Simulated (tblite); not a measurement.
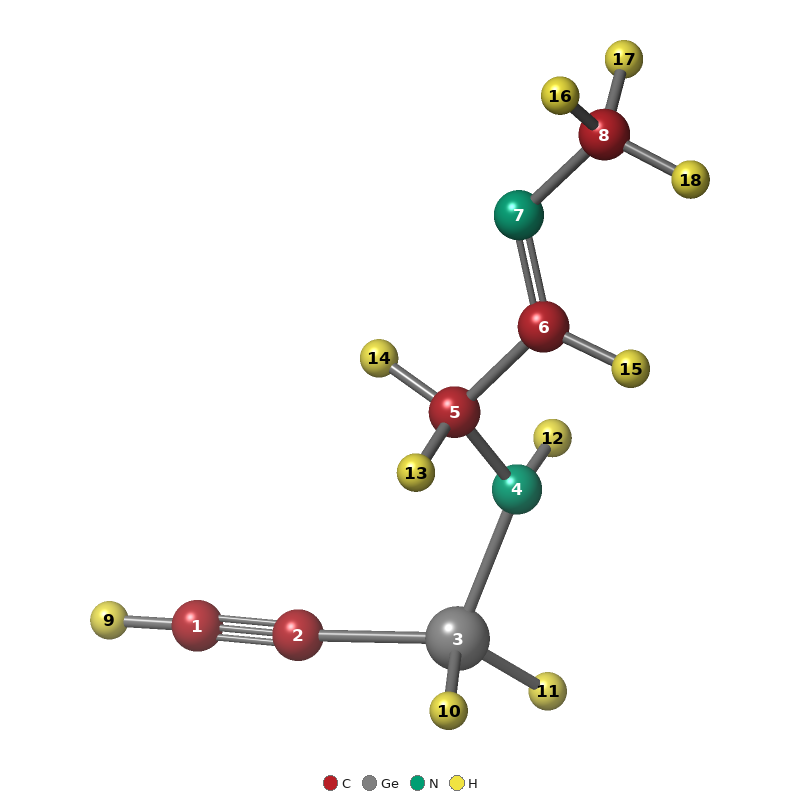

The atoms are numbered. Computed geometry: GFN2-xTB optimisation. A GFN2-xTB frequency run at this geometry shows a minimum.

What are the angles C2–Ge3–N4, C2–Ge3–H10, C2–Ge3–H11, N4–Ge3–H10, N4–Ge3–H11, N4–C5–H13, N4–C5–H14, C5–N4–H12, C5–C6–N7, C6–N7–C8, N7–C8–H16, N7–C8–H17?

```csv
angle,degrees
C2–Ge3–N4,114.5
C2–Ge3–H10,107.8
C2–Ge3–H11,109.5
N4–Ge3–H10,106.0
N4–Ge3–H11,106.1
N4–C5–H13,107.4
N4–C5–H14,113.5
C5–N4–H12,110.6
C5–C6–N7,121.3
C6–N7–C8,120.7
N7–C8–H16,108.1
N7–C8–H17,108.1
```

Time and hardware: the GFN2-xTB harmonic vibrations run behind this (18 atoms in its input) took 0.54 s (wall time) on one thread of Arm Neoverse V2, with a peak memory of 0.18 GiB. The host was shared, so the time is rough.
